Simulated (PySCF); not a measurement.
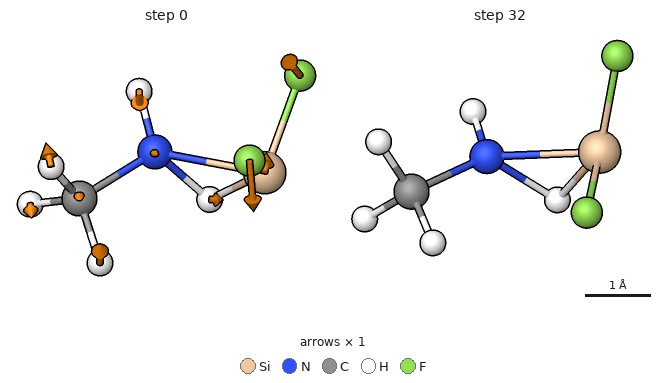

The structure of CH$_{5}$F$_{2}$NSi (coarse preliminary run) before (left) and after (right) a relaxation, at one scale. The orange arrows give the displacements, at their true length.

Style: ball-and-stick. Shown from a free direction.

The reaction that was planned forms N2–H4 and breaks Si1–N2, Si1–H4 (atoms numbered from 1 in input order).

Level of theory: RKS PBE0-D4/def2-SVP, partitioned rational-function steps on a Bofill-updated Hessian (PySCF 2.14.0). 

What changed between the two?

An F atom moves most after the best rigid fit: 0.94 Å. Largest moves by element: F 0.94 Å, H 0.60 Å, Si 0.38 Å, C 0.17 Å, N 0.11 Å. Near-neighbour distances that change, for instance: H–N 1.292 → 1.441 Å, H–Si 1.676 → 1.616 Å, N–Si 1.881 → 1.850 Å, F–Si 1.620 → 1.634 Å. Among the angles between lasting bonds that change: H–Si–F 104.9° → 141.7°, H–Si–F 139.9° → 109.3°, N–Si–F 94.5° → 108.6°. The energy rises by 8.28 kJ/mol in 32 geometry steps.

Timing: the PySCF run behind this (10 atoms in its input) took 24 min of wall time on 4 threads of Intel Xeon at 2.5 GHz. The host was shared with other jobs, which can slow a run.
